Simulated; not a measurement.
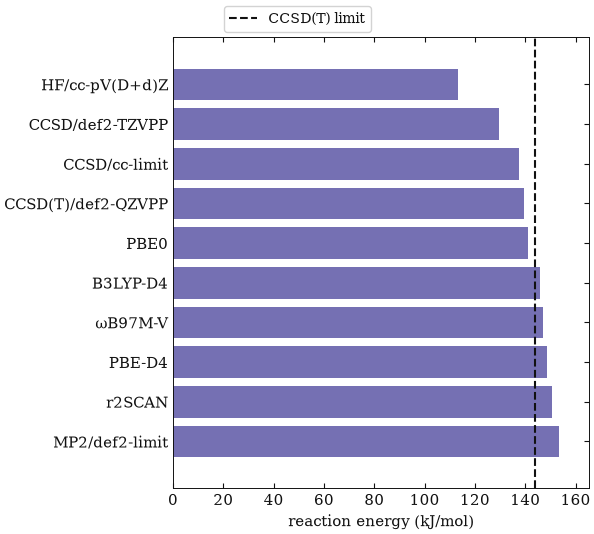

Electronic reaction energy of SiHOCl (O[Si]Cl) [singlet] + H₂ ([H][H]) → SiH₂O (O[SiH]) [singlet] + HCl (Cl) (SMILES in brackets) at several levels (functionals in def2-TZVPP unless a basis is named), isolated molecules at PBE0-D4 triple-zeta geometries, minima by their frequencies, no zero-point or thermal terms. The line is frozen-core CCSD(T) at the basis limit (scheme: direct). No dispersion term is added to PBE0 and r2SCAN. The distance of CCSD/def2-TZVPP and CCSD(T)/def2-QZVPP to the limit includes basis error. The limit lies 9.7 kJ/mol from CCSD(T)/def2-TZVPP, so the line itself is uncertain by a part of that.

Which level comes closest to the line (CCSD(T) limit), and which misses most?

Closest B3LYP-D4 (145.9 kJ/mol), against 143.8 kJ/mol; farthest HF/cc-pV(D+d)Z (113.2 kJ/mol).

What range do the values span, the line included?

From 113.2 kJ/mol (HF/cc-pV(D+d)Z) to 153.3 kJ/mol (MP2/def2-limit).
